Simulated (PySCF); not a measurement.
# C2O4Pb (charge +2): what the fields show

Input

```
mol = gto.M(atom='''
Pb     0.00000    -0.00000    -0.44945
O      1.73513    -0.00000     1.18160
O     -1.73513     0.00000     1.18160
C      2.64132    -0.00000     1.95586
C     -2.64132     0.00000     1.95586
O      3.50053    -0.00000     2.69438
O     -3.50053     0.00000     2.69438''',
    basis={'Pb': 'def2-SVP', 'O': 'def2-SVP', 'C': 'def2-SVP'},
    ecp={'Pb': 'def2-SVP'},
    charge=2, spin=0)
mf = dft.RKS(mol, xc='PBE0')
mf.grids.atom_grid = (75, 302)  # f atoms: at least (60, 302), unpruned
mf = mf.density_fit()  # Pb def2-universal-JKFIT, O def2-universal-JKFIT, C def2-universal-JKFIT
mf.conv_tol = 1e-09; mf.max_cycle = 55
mf.kernel(dm0)
```

Run with:

```sh
OMP_NUM_THREADS=2 python run.py
```

Core potentials replace the inner electrons of Pb.

Method: PySCF, RKS PBE0, Pb def2-SVP with ECP60, O def2-SVP, C def2-SVP; non-relativistic Hamiltonian with scalar-relativistic core potentials where named; density fitting.

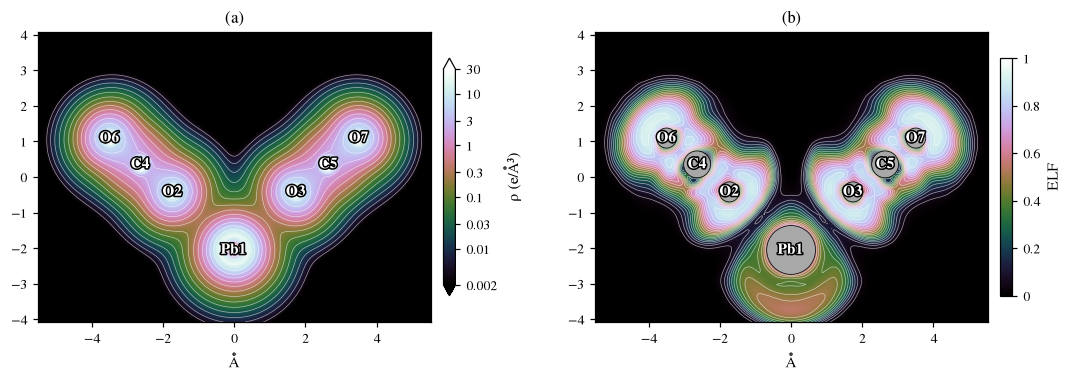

Figure 1. (a) electron density; (b) electron localisation function on the molecular plane. Grey discs cover the atomic cores in the ELF map.

> What do the fields say about this system?

- Atoms in the plane: Pb, O and C.
- C–O (1.13 Å): the density is about 3.9 e/Å³ at the midpoint; the ELF peaks at about 0.80 between the atoms (a multiple bond).
- Pb–O (2.38 Å): ρ is about 0.33 e/Å³ halfway; the ELF is about 0.10 at the midpoint.
- C–O (1.19 Å): ρ at the midpoint is about 3.3 e/Å³; the ELF peaks at about 0.85 between the atoms (a multiple bond).
- The ELF also peaks beside O6 and O7, away from the bonds: lone-pair regions.

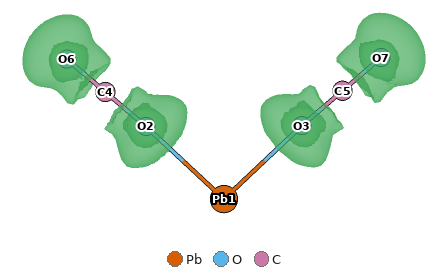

Figure 2. Isosurface of the ELF at 0.75 (green), seen across its widest extent. Only the valence region is drawn (cores and ρ < 0.01 e/Å³ removed).

> Describe the localisation domains.

At this value the surface marks out four regions on O in which the atom's valence shell and bonds are merged.

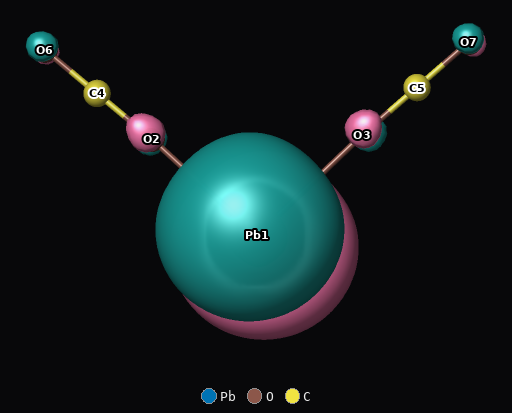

Figure 3. The LUMO at ±0.1 Å⁻³ᐟ² (teal and pink are the two phases), seen at a tilt.

> Describe this orbital and give its energy.

By Hirshfeld shares it lies mainly on Pb1 (about 95 %); it changes sign across the molecular plane (π type). Its energy is −13.62 eV.

Run time: the PySCF run behind this (7 atoms in its input) took 15 s (wall time) on 2 threads of Arm Neoverse V2. The host was shared, so the time is rough.
